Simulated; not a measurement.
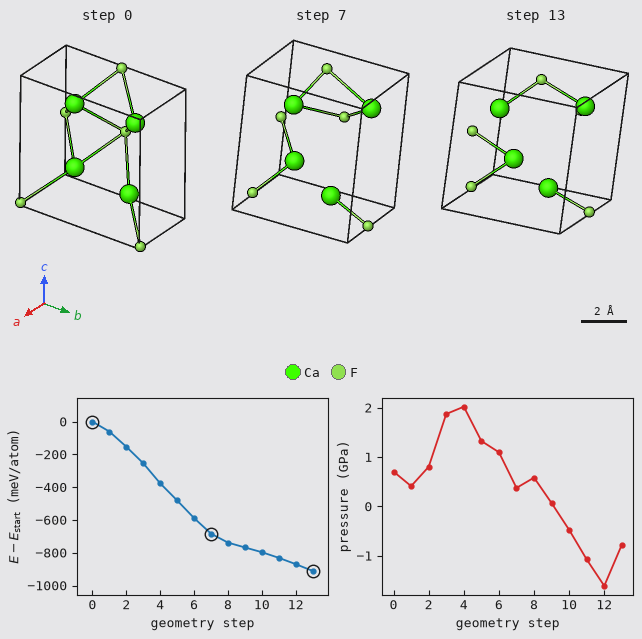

Frames of a relaxation of solid CaF (a generated structure, set up in P1) (coarse preliminary run), marked on the history of the run. The picture is a ball-and-stick view of the cell of the calculation, seen from a free direction.

The calculation used an electronic-structure code, DFT PBE, scalar-relativistic, plane waves, PAW. Set-up: plane-wave cutoff 420 eV; k-point mesh 6 × 4 × 4; occupations gaussian; smearing width 0.2 eV; no spin polarisation; cell and atoms relaxed; force threshold 0.025 eV/Å; at most 60 steps.

> Describe the path.

The run was cut off at its time limit before the relaxation converged, so the last structure is only a point on the way. After 13 geometry steps the energy has fallen by 911 meV per atom. Largest force component: 1 eV/Å at the start, 0.47 eV/Å at the end. Pressure: 0.71 GPa at the start and −0.78 GPa at the end. An F atom moves most relative to the cell: 1.57 Å along [−2 1 1]. By element the largest moves are F 1.57 Å, Ca 0.99 Å. Cell: a 3.386 → 3.805 Å (+12.4 %), b 6.829 → 6.817 Å (−0.2 %), c 6.677 → 6.905 Å (+3.4 %), α 88.5° → 73.2°, γ 88.9° → 89.2°. Volume +11.0 %. Near-neighbour distances that change, for instance: Ca–F 2.913 → 4.567 Å, Ca–F 2.987 → 4.628 Å, Ca–F 2.914 → 4.517 Å, Ca–F 2.930 → 4.503 Å. Bonds break: Ca–F (2.76 → 4.04 Å). Bond angles that change, for instance: Ca–F–Ca 73.7° → 109.0°, F–Ca–F 108.0° → 72.8°, Ca–F–Ca 76.6° → 110.2°. The space group stays P1 (No. 1). The run took 4.5 min on 1 thread of AMD EPYC 9R14 (Zen 4), on a shared host, peak memory 0.54 GiB. From step 0 to 7: an F atom moves most (1.10 Å), volume +10.6 %, energy −684 meV per atom. From step 7 to 13: an F atom moves most (1.16 Å), volume +0.4 %, energy −227 meV per atom.
